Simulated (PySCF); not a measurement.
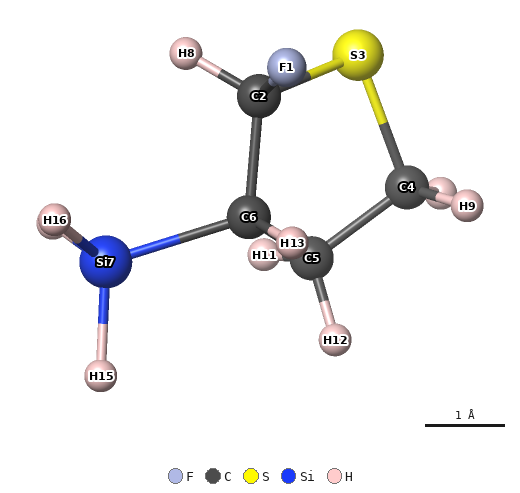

Fig. 1: The structure as given in the input (ball-and-stick view, seen at a tilt; atoms are numbered from 1 in the order of the input). Bond lengths as drawn: C–C 1.52 to 1.55 Å, C–F 1.37 Å, C–H 1.09 to 1.10 Å, C–S 1.80 to 1.81 Å, C–Si 1.91 Å and H–Si 1.45 Å.

# NMR shielding calculation of C₄H₉FSSi

C₄H₉FSSi, SMILES F[C@H]1SCC[C@@H]1[SiH3], computed with GIAO OLYP/def2-SVP NMR shielding, non-relativistic, gas phase (PySCF 2.14.0).

The geometry comes from this level: GFN1-xTB. Figures and captions count atoms from 1; the log counts them from 0 in places.

What the program printed
```
coarse grid: 14264 points
cycle   1  E = -944.6478863352  dE =  4.858e-01  |g| = 6.053e-01  |ddm| = 4.111e+00
cycle   2  E = -944.5145624239  dE =  1.333e-01  |g| = 1.049e+00  |ddm| = 1.881e+00
cycle   3  E = -944.7229785730  dE = -2.084e-01  |g| = 1.037e-01  |ddm| = 1.213e+00
cycle   4  E = -944.7254356441  dE = -2.457e-03  |g| = 4.301e-02  |ddm| = 2.197e-01
cycle   5  E = -944.7258771126  dE = -4.415e-04  |g| = 1.284e-02  |ddm| = 6.287e-02
cycle   6  E = -944.7259171299  dE = -4.002e-05  |g| = 4.390e-03  |ddm| = 2.587e-02
cycle   7  E = -944.7259227283  dE = -5.598e-06  |g| = 9.404e-04  |ddm| = 8.229e-03
final grid: 128456 points
cycle   8  E = -944.8538995309  dE = -2.947e-05  |g| = 1.467e-02  |ddm| = 5.711e-02
cycle   9  E = -944.8537879148  dE =  1.116e-04  |g| = 2.569e-02  |ddm| = 4.954e-02
cycle  10  E = -944.8539500384  dE = -1.621e-04  |g| = 1.428e-03  |ddm| = 3.438e-02
cycle  11  E = -944.8539506238  dE = -5.853e-07  |g| = 4.511e-04  |ddm| = 2.988e-03
cycle  12  E = -944.8539506655  dE = -4.170e-08  |g| = 1.017e-04  |ddm| = 4.973e-04
cycle  13  E = -944.8539506675  dE = -2.019e-09  |g| = 3.448e-05  |ddm| = 1.492e-04
cycle  14  E = -944.8539506678  dE = -2.724e-10  |g| = 9.243e-06  |ddm| = 5.974e-05
```

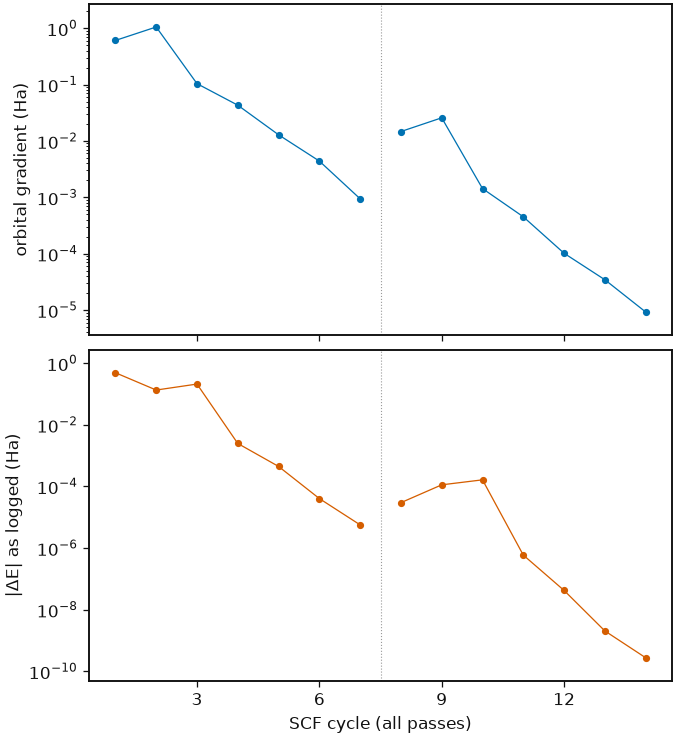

Fig. 2: Convergence of the self-consistent field: orbital gradient and size of the energy change against the SCF cycle. The dotted line marks the change from a coarse to the final integration grid. The first 7 cycles use a coarse grid, the final grid takes over at cycle 8, and the field converges after 14 cycles in all.

```
converged SCF energy = -944.8539506678

GIAO shielding tensors (ppm)
atom      isotropic    diamagn.    paramagn.     s11        s22        s33       span
  0 F      329.993     468.580    -138.587    297.800    333.737    358.441     60.641
  1 C       80.961     245.178    -164.216     30.588     93.955    118.341     87.752
  2 S      478.317    1054.964    -576.647    296.621    435.479    702.851    406.230
  3 C      152.376     247.661     -95.285    119.693    162.683    174.752     55.059
  4 C      151.473     246.664     -95.190    117.311    165.555    171.553     54.242
  5 C      153.028     248.409     -95.382    118.445    163.289    177.349     58.905
  6 Si     466.219     880.934    -414.716    436.999    449.555    512.102     75.103
  7 H       25.646      30.653      -5.007     23.589     24.854     28.496      4.907
  8 H       28.651      30.337      -1.686     23.554     26.610     35.789     12.235
  9 H       29.134      29.140      -0.006     24.158     26.468     36.777     12.620
 10 H       30.178      31.843      -1.665     24.720     29.905     35.910     11.190
 11 H       29.504      30.578      -1.074     24.255     27.913     36.345     12.089
 12 H       29.845      32.233      -2.388     26.899     28.234     34.403      7.504
 13 H       28.354      30.419      -2.065     25.074     26.874     33.115      8.041
 14 H       28.033      29.751      -1.719     24.371     26.064     33.663      9.292
 15 H       27.855      29.641      -1.786     24.313     25.954     33.298      8.985
```

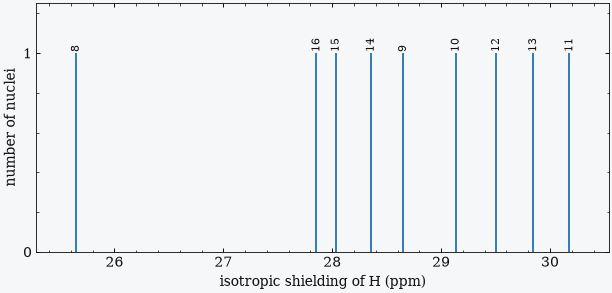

Fig. 3: Isotropic shieldings of the hydrogen nuclei in this fixed geometry, labelled by atom number; shielding grows to the right, so chemical shift grows to the left. The least shielded is H8 (25.6 ppm), the most shielded H11 (30.2 ppm).

This output came from the following input.

Input file
```
{"job": {"xc": "OLYP", "basis": "def2-SVP", "kind": "nmr", "pop": false}, "charge": 0, "multiplicity": 1}
F      1.214209     1.556536     1.550261
C      0.392788     0.478699     1.318734
S     -1.307111     0.885372     1.746416
C     -1.823264     1.002624     0.012531
C     -0.960958    -0.008235    -0.732123
C      0.483278     0.133829    -0.187017
Si     1.596812    -1.384146    -0.514539
H      0.755782    -0.309796     1.993322
H     -1.662798     2.013692    -0.368544
H     -2.883095     0.756964    -0.053406
H     -1.347369    -1.017009    -0.546397
H     -0.982923     0.171904    -1.810441
H      0.895138     1.049963    -0.644407
H      1.012745    -2.543742     0.140275
H      1.687205    -1.634001    -1.942836
H      2.921961    -1.143709     0.026760
```

The first line tells a small driver script what to run in PySCF; the rest is the geometry in Å.

Run as:
```bash
OMP_NUM_THREADS=1 python <driver script> task.json out
```

Results in brief

| quantity | value |
| --- | --- |
| outcome | converged |
| total energy | −944.853951 hartree |
| HOMO | −5.31 eV |
| LUMO | 0.10 eV |
| dipole moment | 2.24 D |
| isotropic shielding, F | 330.0 ppm |
| isotropic shielding, C | 81.0 to 153.0 ppm |
| isotropic shielding, S | 478.3 ppm |
| isotropic shielding, Si | 466.2 ppm |
| isotropic shielding, H | 25.6 to 30.2 ppm |
| hardware | 1 CPU thread, shared host |
| wall time | 26 s |
| peak memory | 0.65 GiB |

Hardware: one thread of Arm Neoverse V1. The machine was shared with other jobs.
